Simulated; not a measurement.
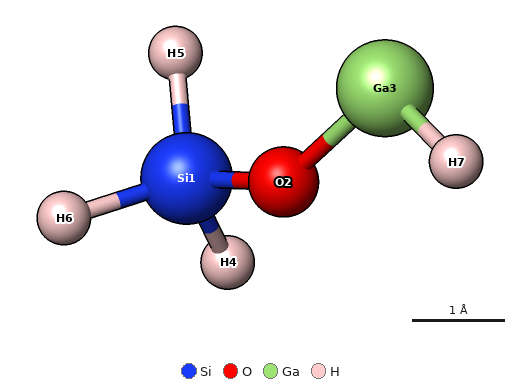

Fig. 1: The input geometry (ball-and-stick view, seen at a tilt; atoms are numbered from 1 in the order of the input). Sticks mark near contacts.

**Single-point calculation of GaSiH$_{4}$O**

The run: single-point calculation of GaSiH$_{4}$O, multiplicity 2. Method and program: r2SCAN/cc-pVDZ, UKS.

The geometry comes from this level: PBE0-D4/def2-TZVP.

### Input file
```yaml
crystal:
  periodic: [false, false, false]
  atoms:
    - {symbol: Si, position_ang: [-0.907100, 0.576700, -0.244500]}
    - {symbol: O, position_ang: [0.281700, -0.375400, 0.340400]}
    - {symbol: Ga, position_ang: [1.972300, -0.895800, 0.047800]}
    - {symbol: H, position_ang: [-2.099000, -0.248300, -0.578700]}
    - {symbol: H, position_ang: [-0.473700, 1.297400, -1.475800]}
    - {symbol: H, position_ang: [-1.295700, 1.586500, 0.776300]}
    - {symbol: H, position_ang: [2.521500, -1.941000, 1.134400]}
basis:
  gaussian:
    orbitals: cc-pVDZ
magnetization:
  spin_polarized: true
  initial_magnetization: 1
hamiltonian:
  xc: r2scan
accuracy: high
output: {orbitals: {seedname: orbitals}}
```

Run on 1 thread of Arm Neoverse V1, 24 GiB of memory available, shared host.

Run as:
```bash
dft run in.yaml --threads 1 --pin off --max-ram 3480MiB --events-out events.jsonl --progress --plain --runs-dir runs
```

### Output
```
Functional definition: r2SCAN
  name "r2SCAN"
  parameter k0 = 0.174
  parameter k1 = 0.065
  parameter a1 = 4.9479
  exchange = r2scan_x(k0 = k0, k1 = k1, a1 = a1)
  correlation = r2scan_c
1787 factors; integrals over basis functions are off by at most 4.7e-9 eV
mean field evaluation 1: about -62358.9571 eV, gradient 4.0e1 eV
mean field evaluation 2: about -62277.7110 eV, gradient 1.2e2 eV
mean field evaluation 4: about -62364.8772 eV, gradient 4.1e0 eV
mean field evaluation 8: about -62365.0048 eV, gradient 6.4e-2 eV
mean field evaluation 16: about -62365.0049 eV, gradient 2.2e-5 eV
mean field -62365.00485771 eV, -2291.8716560021 hartree, gradient 8.8e-8 eV, S^2 0.756653; 0 other end points of the search recorded, 0 dependent functions left out
reference -62365.00486189 eV, -2291.8716561558 hartree; 29, 28 occupied and 50, 51 virtual orbitals, 1787 factors
Total energy: -62365.00486189 eV, -2291.8716561558 hartree
```

### Key numbers

```tsv
quantity	value
outcome	converged
total energy	−2291.871656 hartree
basis functions	79
⟨S²⟩	0.757
SCF solution under orbital rotations	stable
HOMO (either spin)	−5.38 eV
LUMO (either spin)	−3.34 eV
wall time	28 s
peak memory	0.39 GiB
```
